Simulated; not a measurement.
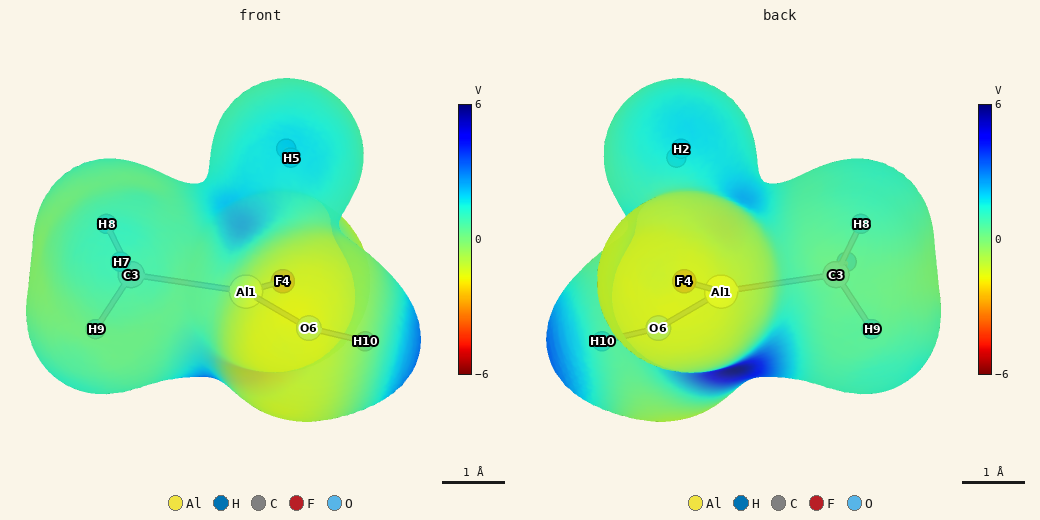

*CH4AlFO···H2. The electrostatic potential painted on the density surface at 0.004 e/bohr³, seen from the front and from behind; the colour scale runs from red (negative) to blue (positive).*

The product side of a reaction path; geometry: PBE0-D4/def2-TZVP.

The calculation used RKS PBE0-D4/def2-TZVPP.

```yaml
atoms:
  - { symbol: Al, position_ang: [-0.3039, -0.4281, -0.4042] }
  - { symbol: H, position_ang: [-0.8738, 1.9283, -0.4597] }
  - { symbol: C, position_ang: [0.4307, -0.4577, 1.3807] }
  - { symbol: F, position_ang: [-1.9423, -0.4861, -0.6465] }
  - { symbol: H, position_ang: [-0.1639, 1.9660, -0.7046] }
  - { symbol: O, position_ang: [0.7138, -0.5259, -1.7533] }
  - { symbol: H, position_ang: [1.4476, -0.0583, 1.3970] }
  - { symbol: H, position_ang: [-0.1804, 0.1222, 2.0767] }
  - { symbol: H, position_ang: [0.4763, -1.4804, 1.7666] }
  - { symbol: H, position_ang: [0.3959, -0.5801, -2.6526] }
```

Question: Which sites attract a positive test charge, and which a negative one?

Answer: A positive charge is drawn to the negative regions and a negative charge to the positive ones. The most negative region (about −1.6 V) lies over O6, the most positive (about +5.2 V) over Al1. O6 is a likely acceptor of a hydrogen bond.

Time and hardware: a run of the PBE0-D4/def2-TZVPP calculation behind this (10 atoms in its input) took 1.7 s of wall time on 4 threads of Intel Xeon Platinum 8488C. Launch command: `dft run in.yaml --threads 4 --pin off --events-out ev --progress --plain --max-ram 9574MiB`. The host was shared, so the time is rough. The program was a development build.
